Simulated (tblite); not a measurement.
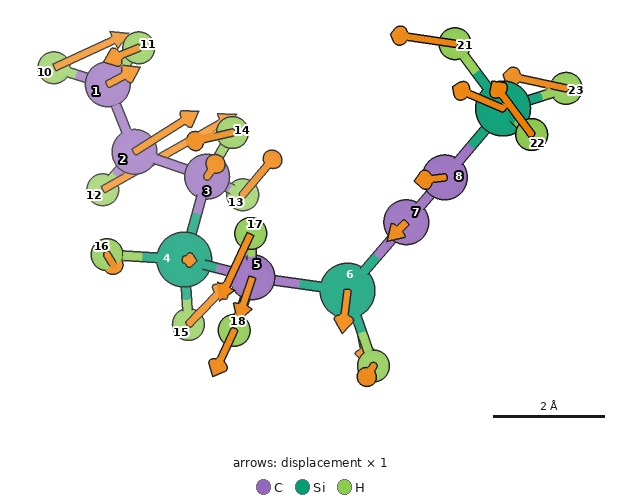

This is a relaxation of C6H14Si3. The starting structure is drawn; orange arrows show the displacements, at their true length. The two geometries are superimposed by the best rigid fit.

The picture is a ball-and-stick view, seen at a tilt.

Method: GFN2-xTB geometry optimisation, gas phase in tblite 0.8.0. 

> What did the optimiser do to the structure, and how much energy did it gain?

The largest move after the best rigid fit is that of an H atom, 2.83 Å. By element the largest moves are H 2.83 Å, Si 1.66 Å, C 1.55 Å. Among the contacts that change: C–Si 1.848 → 1.909 Å, C–H 1.113 → 1.077 Å, H–Si 1.508 → 1.472 Å, C–H 1.124 → 1.090 Å. Among the angles between lasting bonds that change: H–C–H 122.1° → 116.2°, Si–C–Si 110.6° → 116.4°, C–C–Si 105.4° → 111.0°. Among other motions, groups turn about C–Si by about 60°, C–Si by about 40°. After 286 geometry steps the energy has fallen by 10.3 kcal/mol. The run took 6.1 s on 1 thread of Arm Neoverse N1, with other jobs on the host.
